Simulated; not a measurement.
## Electronic structure of CH₇NSi in real space

Input file:

```
crystal:
  periodic: [false, false, false]
  atoms:
    - { symbol: Si, position_ang: [0.378196, 0.41807, 0.095266] }
    - { symbol: H, position_ang: [1.685997, 0.204959, -0.478415] }
    - { symbol: "N", position_ang: [-0.266286, 0.729707, -1.47135] }
    - { symbol: H, position_ang: [0.605035, 0.839914, -1.980628] }
    - { symbol: H, position_ang: [0.40365, 1.573967, 1.042367] }
    - { symbol: C, position_ang: [-0.339247, -1.055294, 0.99268] }
    - { symbol: H, position_ang: [-0.991251, 1.374621, -1.747658] }
    - { symbol: H, position_ang: [0.22563, -1.272179, 1.90592] }
    - { symbol: H, position_ang: [-1.377982, -0.8702, 1.286596] }
    - { symbol: H, position_ang: [-0.323742, -1.943664, 0.35522] }
basis:
  gaussian: { orbitals: "6-31G*" }
hamiltonian:
  xc: cam_b3lyp
  dispersion: d4
relax:
  f_tol: 0.03
  max_steps: 50
output:
  orbitals: {}
```

Command:

```sh
dft run input.yaml --threads 2 --pin off --max-ram 3072MiB --backend cpu --events-out ev --progress --plain --runs-dir out
```

The fields are those of the relaxed geometry.

All numbers below come from RKS CAM-B3LYP-D4/6-31G*.

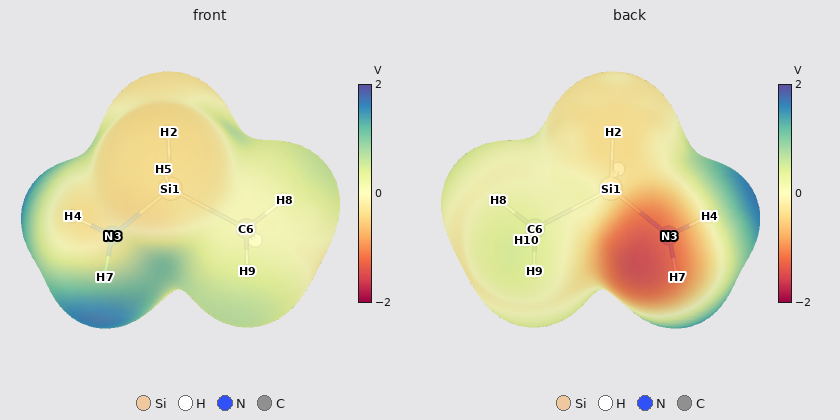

Figure 1. The molecular electrostatic potential painted on the density surface at 0.002 e/bohr³, seen from the front and from behind; red is negative and blue positive.

Question: Where is the surface potential most negative and most positive?

Answer: The most negative region (about −1.5 V) lies over N3, the most positive (about +1.7 V) over H4 and H7. N3 is a likely acceptor of a hydrogen bond.

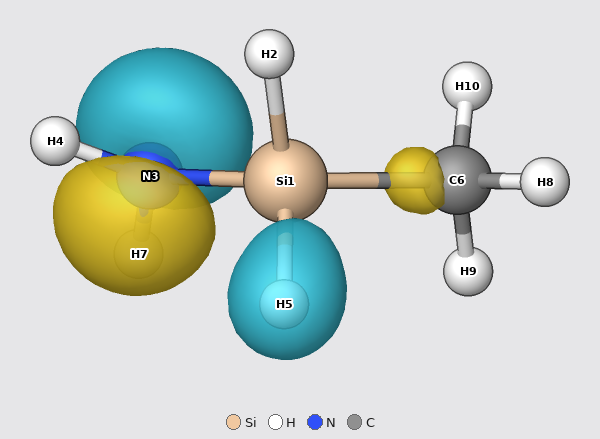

Figure 2. The HOMO at ±0.2 Å⁻³ᐟ² (yellow and cyan are the two phases), seen from one side.

Question: Describe this orbital and give its energy.

Answer: Its weight (Hirshfeld) is mainly on N3 (about 60 %), Si1 (about 15 %) and H5 (about 10 %). Its energy is −8.32 eV.

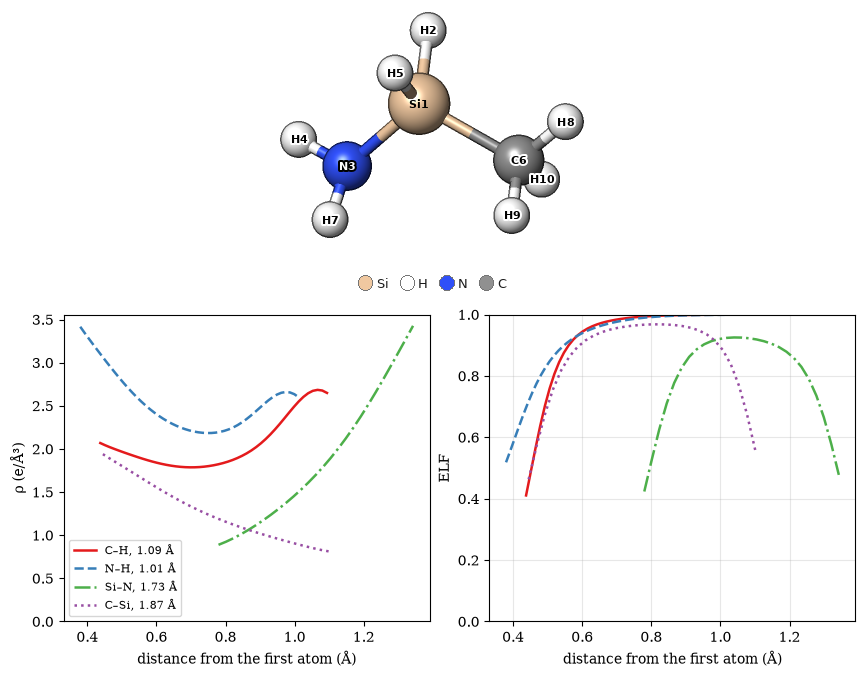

Figure 3. Total electron density and electron localisation function along straight lines between neighbouring atoms. The curves leave out the atomic cores. The structure is drawn too.

Question: What kind of bonding do the profiles show?

Answer: C–H (1.09 Å): ρ at the midpoint is about 1.9 e/Å³; the ELF climbs to about 1 towards the hydrogen, as it does in any bond to H: an ordinary covalent bond to hydrogen.
N–H (1.01 Å): ρ at the midpoint is about 2.8 e/Å³; the ELF climbs to about 1 towards the hydrogen; an ordinary covalent bond to hydrogen.
Si–N (1.73 Å): ρ is about 1.1 e/Å³ halfway; the ELF peaks at about 0.95 between the atoms; a polar covalent bond.
C–Si (1.87 Å): the density is about 0.98 e/Å³ at the midpoint; the ELF peaks at about 0.95 between the atoms: a covalent bond.

The CAM-B3LYP-D4/6-31G* relaxation behind this (10 atoms in its input) took 12 s of wall time on 2 threads of Arm Neoverse V2, with a peak memory of 0.14 GiB. The host was shared with other jobs. The program was a development build.
